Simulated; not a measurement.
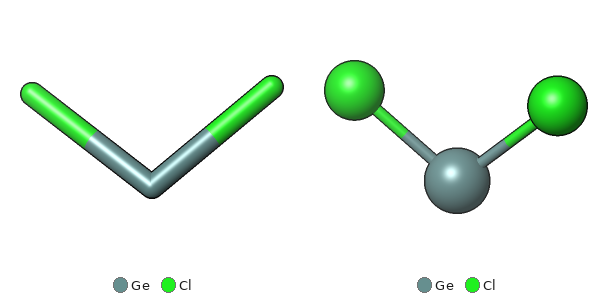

Both panels show the same species.

Computed geometry: PBE0-D4/def2-TZVP optimisation.

Describe the molecule.

It has 3 atoms: 1 germanium and 2 chlorine (GeCl₂). The point group is C2v. Coordination: 1 Ge bent.

More results for the same structure follow; atom numbers are the same in all pictures, views and colours differ.

## Vibrations

Harmonic vibrations computed with RKS PBE0-D4/def2-TZVP at a stationary point of the same level.

> List the wavenumbers.

3 modes: 158, 388, 409 cm⁻¹.

## Dipole moment

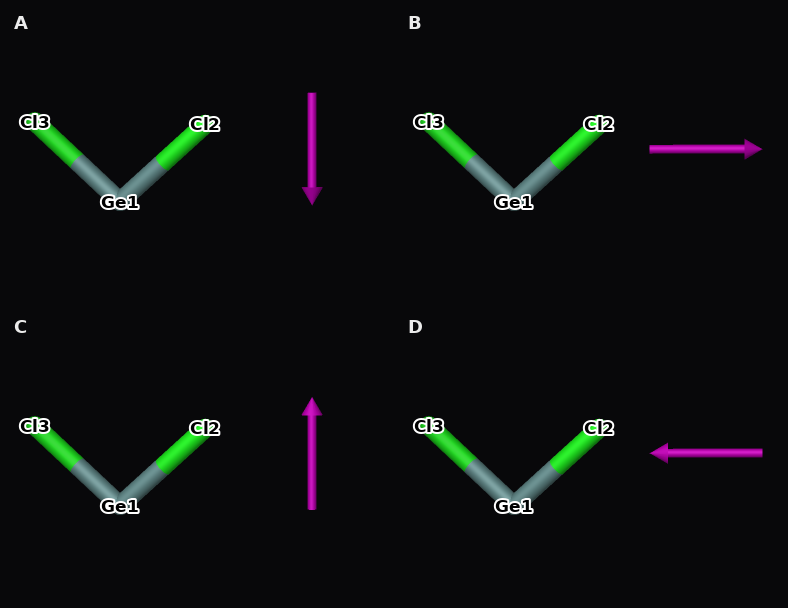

The same molecule four times, each with an arrow. Method: RKS PBE0-D4/def2-TZVP.

> Which arrow points along the dipole moment, from the negative to the positive end?

A. The dipole moment is 2.00 D; it points from the side of Cl2, Cl3 to the side of Ge1 (the outermost atoms at the two ends).

## Charges

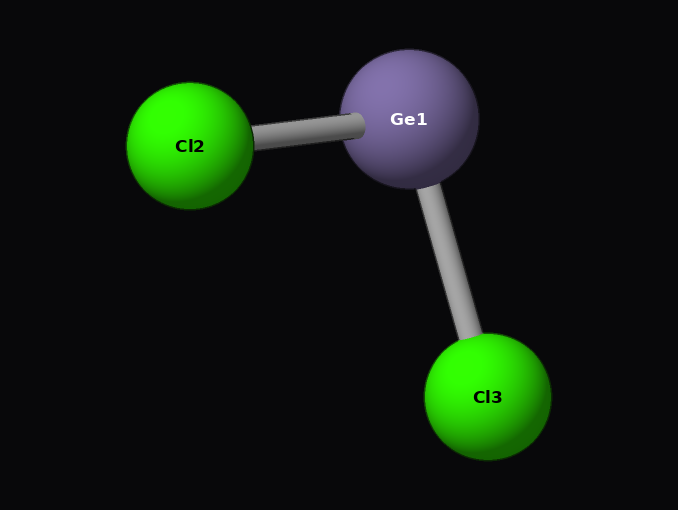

The questions are on Mulliken charges. Level of theory: RKS PBE0-D4/def2-TZVP.

Give the Mulliken charges atom by atom.

```tsv
atom	value (e)
Ge1	0.60
Cl2	−0.30
Cl3	−0.30
```

Mulliken values depend strongly on the basis set and can even reverse the polarity of a bond.

Wall-clock times with 3 atoms in the input: PBE0-D4/def2-TZVP relaxation, 4.6 s; PBE0-D4/def2-TZVP vibrational analysis, 12 s. They ran on 4 threads of Arm Neoverse V1. Launch command: `dft run in.yaml --threads 4 --pin off --events-out ev --progress --plain --max-ram 9574MiB`. The times give a sense of scale, and aren't a controlled comparison. The hosts were shared with other jobs. The program was a development build.
